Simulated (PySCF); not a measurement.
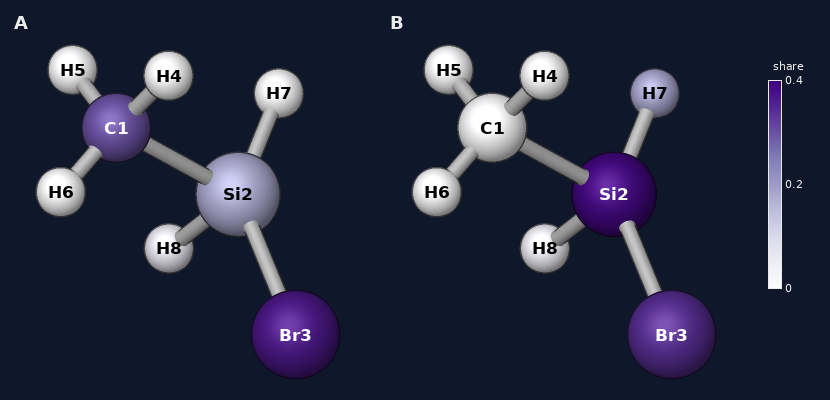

Each panel colours the atoms by their Löwdin share in one orbital (up to four of the largest shares; other atoms are shown as zero). Geometry: a frame of a GFN2-xTB molecular-dynamics simulation, not a minimum. Method: PBE0/def2-SVPD (PySCF 2.14.0).

### The panels show the HOMO, LUMO, in some order. Which is which?

A: HOMO, −7.92 eV; Br3 0.37, C1 0.30, Si2 0.17, H8 0.06
B: LUMO, −1.36 eV; Si2 0.39, Br3 0.34, H7 0.18, H8 0.04

The TDDFT PBE0/def2-SVPD run behind this (8 atoms in its input) took 7.8 s on one thread (processor not recorded).
